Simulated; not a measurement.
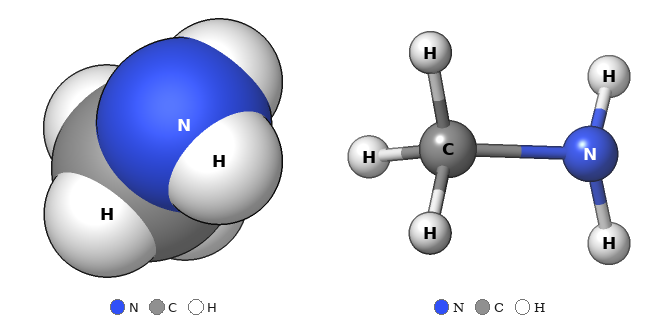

Two views of one molecule.

What is the molecular formula?

Answer. CH5N, 7 atoms: 1 carbon, 5 hydrogen and 1 nitrogen.

Give the symmetry (Schoenflies symbol).

Answer. Cs.

How many atoms are distinct by symmetry?

Answer. 5: 1 N, 1 C, 2 H, 2 H, 1 H.

More results for the same structure follow; atom numbers are the same in all pictures, views and colours differ. Computed geometry: PBE0-D4/def2-TZVP optimisation.

**Vibrations**

Harmonic vibrations computed with RKS PBE0-D4/def2-TZVP at a stationary point of the same level.

List the wavenumbers.

Answer. 15 modes: 306, 833, 975, 1090, 1169, 1347, 1452, 1490, 1512, 1664, 2987, 3081, 3120, 3532, 3612 cm⁻¹.

**Thermal motion**

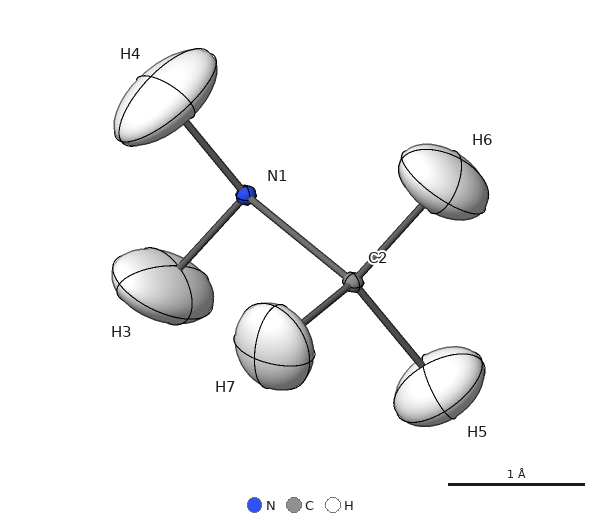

Displacement ellipsoids at the 50 % level, enlarged 2 times, from the internal vibrations of the free molecule (harmonic, no overall translation or rotation; no half-axis is drawn under 0.075 Å). Vibrations computed with RKS PBE0-D4/def2-TZVP. Temperature: 100 K.

List U_eq and the three principal root-mean-square amplitudes for each kind of atom.

| atom | U_eq (Å²) | rms amplitudes (Å) |
| --- | --- | --- |
| N1 | 0.00035 | 0.015, 0.015, 0.025 |
| C2 | 0.00044 | 0.017, 0.017, 0.027 |
| H3, H4 | 0.0138 | 0.067, 0.112, 0.156 |
| H5, H6 | 0.0104 | 0.072, 0.108, 0.120 |
| H7 | 0.0098 | 0.073, 0.109, 0.111 |

**Electronic properties**

Properties computed with RKS PBE0-D4/def2-TZVPP.

Estimate the dispersion correction.

Answer. −4.4 kJ/mol.

Give the HOMO–LUMO gap at this level.

Answer. 7.96 eV.

Estimate the HOMO energy (Kohn–Sham orbital).

Answer. −6.79 eV.

Wall-clock times with 7 atoms in the input: PBE0-D4/def2-TZVPP, 1.2 s; PBE0-D4/def2-TZVP relaxation, 7 s; PBE0-D4/def2-TZVP vibrational analysis, 33 s. They ran on 4 threads of Intel Xeon at 2.5 GHz. Launch command: `dft run in.yaml --threads 4 --pin off --events-out ev --progress --plain --max-ram 9574MiB`. This isn't a like-for-like benchmark. The hosts were shared with other jobs. The program was a development build.
